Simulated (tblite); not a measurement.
# Run report: B3N3H5, geometry relaxation

The run: geometry relaxation of B3N3H5, multiplicity 2, SMILES B1[N]BNBN1. Method and program: GFN2-xTB geometry optimisation, gas phase (tblite 0.8.0).

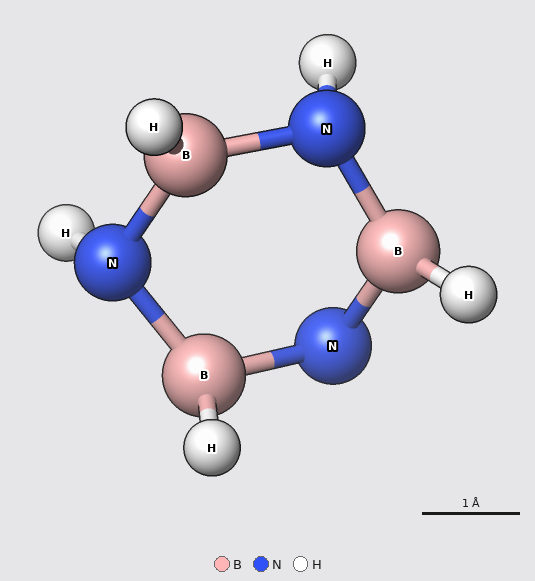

Figure 1. The starting structure (ball-and-stick view, seen at a tilt). Bond lengths as drawn: B–H 1.18 to 1.19 Å, B–N 1.51 to 1.53 Å and H–N 1.01 to 1.03 Å.

## The input
```
{"job": {"kind": "relax", "xc": "GFN2-xTB", "basis": "xTB"}, "charge": 0, "multiplicity": 2}
B     -0.625907     1.383206     0.139782
N     -1.483748     0.126226    -0.009135
B     -0.600833    -1.041802    -0.441814
N      0.826407    -1.162273     0.101107
B      1.462680     0.201417     0.321522
N      0.642509     1.279684     0.996836
H     -0.473971     1.974779    -0.871401
H     -2.042605    -0.065840     0.830434
H     -0.786571    -1.533842    -1.509737
H      0.782101    -1.708195     0.954559
H      2.260066     0.554259    -0.481128
```

The first line tells a small driver script what to run in tblite; the rest is the geometry in Å.

Launched with:
```bash
OMP_NUM_THREADS=1 python <driver script> task.json out
```

## What the program printed
```
step      E/eV     max force
  0    -407.32338    4.291
  1    -407.93414    2.802
  2    -408.11408    4.644
  3    -408.37127    0.825
  4    -408.42620    0.797
  5    -408.51693    0.732
  6    -408.56840    0.643
  7    -408.72754    1.281
  8    -408.86992    1.843
  9    -409.03619    2.165
 10    -409.26556    2.161
 11    -409.57172    2.102
 12    -409.89738    1.837
 13    -410.15615    1.871
 14    -410.60459    1.732
 15    -410.71155    1.471
 16    -410.90835    1.331
 17    -411.00403    0.940
 18    -411.13433    0.846
 19    -411.22655    0.826
 20    -411.28636    0.742
 21    -411.34171    0.732
 22    -411.38707    0.645
 23    -411.42896    0.600
 24    -411.45588    0.525
 25    -411.47590    0.349
 26    -411.48654    0.291
 27    -411.49974    0.269
 28    -411.50999    0.336
 29    -411.51857    0.241
 30    -411.52395    0.196
 31    -411.52936    0.201
 32    -411.53578    0.239
 33    -411.54277    0.226
 34    -411.54700    0.146
 35    -411.54881    0.086
 36    -411.54979    0.100
 37    -411.55085    0.105
 38    -411.55201    0.088
 39    -411.55289    0.065
 40    -411.55340    0.059
 41    -411.55375    0.042
 42    -411.55401    0.040
 43    -411.55418    0.027
 44    -411.55428    0.034
 45    -411.55439    0.039
 46    -411.55454    0.037
 47    -411.55471    0.044
 48    -411.55483    0.031
 49    -411.55488    0.019
 50    -411.55491    0.016
 51    -411.55494    0.022
 52    -411.55499    0.028
 53    -411.55504    0.027
 54    -411.55509    0.021
 55    -411.55513    0.017
 56    -411.55516    0.014
 57    -411.55517    0.010
 58    -411.55518    0.004
```

## Trajectory as extended XYZ (Å, eV, eV/Å), 10 of the 30 frames kept, from step=0 to step=58
```
11
Properties=species:S:1:pos:R:3:forces:R:3 step=0 energy=-407.32338
B    -0.6259    1.3832    0.1398    2.9000  -1.6420   0.6690
N    -1.4837    0.1262   -0.0091    1.3140  -0.4050   0.6770
B    -0.6008   -1.0418   -0.4418    0.9550   1.7010   0.1330
N     0.8264   -1.1623    0.1011   -1.3990   1.0060   0.2430
B     1.4627    0.2014    0.3215   -2.3930   1.7140   0.4070
N     0.6425    1.2797    0.9968   -1.2910  -2.4150  -3.3040
H    -0.4740    1.9748   -0.8714   -0.5580   0.5250   0.5460
H    -2.0426   -0.0658    0.8304    0.2820   0.0170  -0.6210
H    -0.7866   -1.5338   -1.5097   -0.2640  -0.1800   0.7370
H     0.7821   -1.7082    0.9546    0.2500  -0.0810  -0.1850
H     2.2601    0.5543   -0.4811    0.2020  -0.2410   0.6980
11
Properties=species:S:1:pos:R:3:forces:R:3 step=6 energy=-408.56840
B    -0.5233    1.2909    0.0641   -0.1560   0.6010   0.0970
N    -1.3931    0.1106    0.0246   -0.4410   0.0860  -0.3590
B    -0.5456   -0.9402   -0.4551   -0.1230  -0.4130   0.2770
N     0.7522   -1.0982    0.1398    0.2560  -0.4360  -0.2240
B     1.3764    0.2246    0.2653    0.2460   0.1660   0.3080
N     0.5929    1.1854    0.8545    0.2380   0.3340  -0.0720
H    -0.5779    2.0814   -0.7883   -0.4080   0.4970   0.0180
H    -2.0370   -0.0652    0.7691   -0.2300   0.0440  -0.0420
H    -0.8312   -1.5625   -1.3934   -0.2580  -0.4090  -0.0550
H     0.8346   -1.7314    0.9091    0.3010  -0.3370  -0.1070
H     2.3120    0.5123   -0.3587    0.5760  -0.1330   0.1600
11
Properties=species:S:1:pos:R:3:forces:R:3 step=12 energy=-409.89738
B    -0.6124    1.5581   -0.1305    0.2860  -1.1800   1.1020
N    -1.3666    0.1941   -0.1546    1.1870  -0.1770   0.2180
B    -0.5716   -1.0692   -0.3366    0.2960   0.7060   0.4990
N     0.7955   -1.1530    0.1504   -0.5390   1.1670   0.1440
B     1.5142    0.1926    0.2664   -0.9600  -0.1980   0.4040
N     0.6497    1.2986    0.4403   -0.2360  -0.4110  -1.7750
H    -1.1271    2.6162   -0.4683    0.4750  -1.0750   0.4780
H    -2.1510    0.0085    0.4982    0.5830   0.6270  -0.9950
H    -1.1224   -1.9091   -0.9914    0.3120   0.0730   0.6830
H     1.2094   -1.9896    0.5826   -0.1500   0.5680  -1.0530
H     2.7424    0.2605    0.1745   -1.2550  -0.1020   0.2970
11
Properties=species:S:1:pos:R:3:forces:R:3 step=20 energy=-411.28636
B    -0.5781    1.4883   -0.1202   -0.0780  -0.1950   0.1980
N    -1.2519    0.1948   -0.1383   -0.2560   0.2840   0.0510
B    -0.5731   -1.0455   -0.2126   -0.2160   0.1720   0.4270
N     0.7696   -1.0731    0.1876    0.1650   0.3500  -0.6330
B     1.4739    0.1882    0.2634    0.2760   0.1370  -0.0310
N     0.7866    1.3472    0.0068   -0.4560  -0.3360   0.2280
H    -1.2275    2.4752   -0.1324    0.2620  -0.1560  -0.0150
H    -2.2444    0.2047    0.0765    0.1900   0.0310  -0.4670
H    -1.1245   -2.0011   -0.5640   -0.2720  -0.4020   0.0560
H     1.3255   -1.9142    0.1492   -0.0570   0.0170   0.1310
H     2.6041    0.1432    0.5149    0.4410   0.1000   0.0550
11
Properties=species:S:1:pos:R:3:forces:R:3 step=26 energy=-411.48654
B    -0.5853    1.4393   -0.0805    0.1030   0.0320   0.2070
N    -1.2931    0.1844   -0.1268   -0.0620   0.0680   0.0180
B    -0.6074   -1.0479   -0.1501    0.0930   0.1410  -0.2370
N     0.7901   -1.0195    0.0339    0.0600   0.0410   0.1450
B     1.5471    0.1998    0.2288   -0.1590   0.0070   0.0250
N     0.7727    1.3158    0.0541    0.0000   0.0900   0.0990
H    -1.1822    2.4447   -0.0840    0.0100   0.0930  -0.0530
H    -2.3010    0.2380   -0.1079    0.0350  -0.1090  -0.1820
H    -1.1599   -2.0414   -0.4224   -0.0970  -0.1620   0.2020
H     1.3067   -1.8762    0.1200    0.0860  -0.2170  -0.0580
H     2.6724    0.1707    0.5658   -0.0700   0.0150  -0.1660
11
Properties=species:S:1:pos:R:3:forces:R:3 step=32 energy=-411.53578
B    -0.5937    1.4528   -0.0197    0.0070  -0.0420  -0.0880
N    -1.2894    0.1953   -0.1402    0.0780  -0.2060  -0.0910
B    -0.6040   -1.0404   -0.1727    0.0590  -0.0750   0.1550
N     0.7966   -1.0288    0.0179    0.0510   0.0550   0.1010
B     1.5381    0.2022    0.2328   -0.0610  -0.1780   0.0080
N     0.7582    1.3204    0.1299    0.1110   0.0260   0.0990
H    -1.1624    2.4681   -0.0807   -0.1150   0.1230   0.0460
H    -2.2925    0.2119   -0.2277   -0.0730   0.0670  -0.0590
H    -1.1799   -2.0627   -0.3105    0.0420   0.1470   0.0010
H     1.3099   -1.8973    0.0918   -0.0430   0.1050  -0.0680
H     2.6794    0.1862    0.5100   -0.0570  -0.0230  -0.1030
11
Properties=species:S:1:pos:R:3:forces:R:3 step=38 energy=-411.55201
B    -0.5945    1.4546   -0.0167   -0.0420   0.0150  -0.0210
N    -1.2803    0.1896   -0.1721    0.0060   0.0640   0.0340
B    -0.5996   -1.0454   -0.1407   -0.0460   0.0070  -0.0460
N     0.7985   -1.0309    0.0434   -0.0670  -0.0140   0.0390
B     1.5294    0.1976    0.2464    0.0200  -0.0060  -0.0180
N     0.7535    1.3224    0.1755   -0.0050  -0.0130   0.0220
H    -1.1755    2.4738   -0.0611   -0.0050  -0.0650   0.0090
H    -2.2814    0.2191   -0.2953    0.0130   0.0030  -0.0190
H    -1.1855   -2.0563   -0.2664    0.0100  -0.0100  -0.0080
H     1.3169   -1.8960    0.0594    0.0290   0.0160   0.0270
H     2.6786    0.1792    0.4586    0.0860   0.0030  -0.0200
11
Properties=species:S:1:pos:R:3:forces:R:3 step=46 energy=-411.55454
B    -0.5935    1.4524   -0.0087   -0.0300  -0.0010  -0.0170
N    -1.2821    0.1916   -0.1721    0.0190   0.0120   0.0110
B    -0.6039   -1.0448   -0.1403   -0.0010   0.0000   0.0000
N     0.7923   -1.0294    0.0609   -0.0060  -0.0050  -0.0040
B     1.5334    0.1965    0.2490   -0.0060   0.0080  -0.0190
N     0.7536    1.3195    0.1912   -0.0070   0.0250   0.0050
H    -1.1826    2.4648   -0.0602    0.0150  -0.0070   0.0190
H    -2.2803    0.2259   -0.3121   -0.0070  -0.0050  -0.0090
H    -1.1851   -2.0574   -0.2762    0.0070   0.0060  -0.0060
H     1.3172   -1.8901    0.0734    0.0030  -0.0300   0.0220
H     2.6911    0.1785    0.4261    0.0120  -0.0040  -0.0020
11
Properties=species:S:1:pos:R:3:forces:R:3 step=52 energy=-411.55499
B    -0.5956    1.4533   -0.0081    0.0190  -0.0030   0.0120
N    -1.2816    0.1917   -0.1695   -0.0150   0.0030  -0.0230
B    -0.6028   -1.0446   -0.1408   -0.0030   0.0040   0.0060
N     0.7927   -1.0304    0.0645   -0.0030  -0.0040  -0.0060
B     1.5331    0.1975    0.2438   -0.0020   0.0070   0.0070
N     0.7525    1.3209    0.1907    0.0000  -0.0070  -0.0120
H    -1.1830    2.4662   -0.0533    0.0000  -0.0010   0.0080
H    -2.2793    0.2251   -0.3169    0.0100  -0.0060   0.0020
H    -1.1827   -2.0564   -0.2845   -0.0020  -0.0030   0.0020
H     1.3146   -1.8934    0.0888    0.0000   0.0040   0.0060
H     2.6922    0.1778    0.4165   -0.0030   0.0060  -0.0030
11
Properties=species:S:1:pos:R:3:forces:R:3 step=58 energy=-411.55518
B    -0.5952    1.4527   -0.0074    0.0000   0.0010   0.0000
N    -1.2814    0.1920   -0.1762    0.0040  -0.0010  -0.0010
B    -0.6033   -1.0444   -0.1416    0.0020  -0.0010  -0.0020
N     0.7919   -1.0305    0.0662    0.0020   0.0010   0.0000
B     1.5336    0.1976    0.2419    0.0010  -0.0020  -0.0020
N     0.7534    1.3207    0.1856    0.0000  -0.0010   0.0020
H    -1.1829    2.4659   -0.0411   -0.0030   0.0000   0.0000
H    -2.2788    0.2241   -0.3234   -0.0020   0.0030   0.0010
H    -1.1835   -2.0565   -0.2824   -0.0010  -0.0010   0.0010
H     1.3135   -1.8935    0.0966   -0.0010   0.0000   0.0010
H     2.6928    0.1795    0.4127   -0.0020   0.0000   0.0000
```

## Results in brief

```csv
quantity,value
outcome,converged
total energy,−411.5552 eV
hardware,"1 CPU thread, shared host"
wall time,1.1 s
peak memory,0.18 GiB
```

Hardware used: one thread of Intel Xeon Platinum 8259CL. The machine was shared with other jobs.
